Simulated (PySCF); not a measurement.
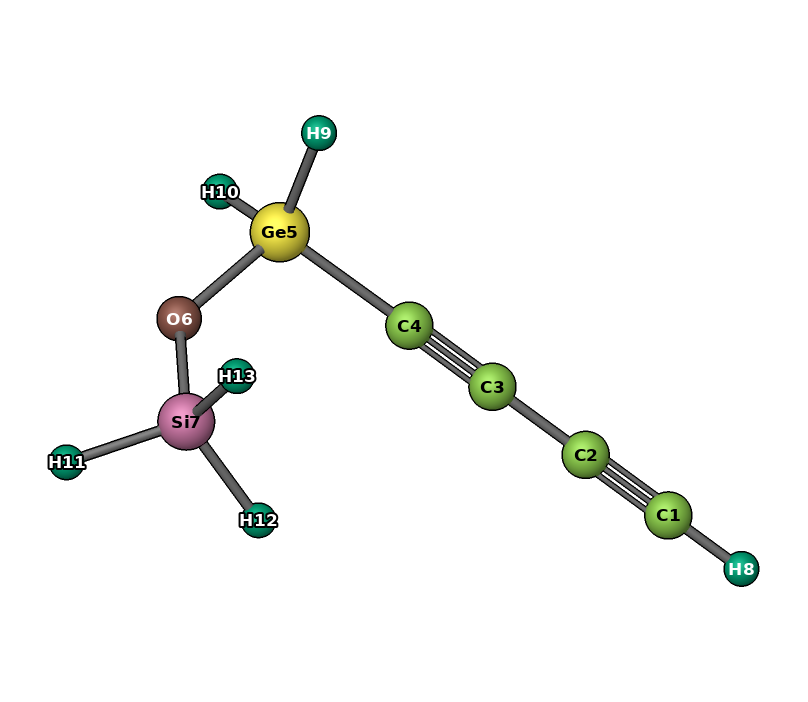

The questions are on isotropic NMR shieldings of the C atoms. The computed structure is the end point of a PBE0-D3(BJ)/def2-SVP optimisation. No frequency run is at hand to confirm it as a minimum. Level of theory: GIAO PBE0/pcSseg-1 NMR shielding, non-relativistic, IEF-PCM chloroform (PySCF 2.14.0).

Give the isotropic NMR shieldings of the C atoms atom by atom.

| atom | σ (ppm) |
| --- | --- |
| C1 | 107.1 |
| C2 | 113.6 |
| C3 | 85.2 |
| C4 | 104.4 |

The PBE0/pcSseg-1 NMR shielding run behind this (13 atoms in its input) needed 25 s of wall time on one thread (processor not recorded).
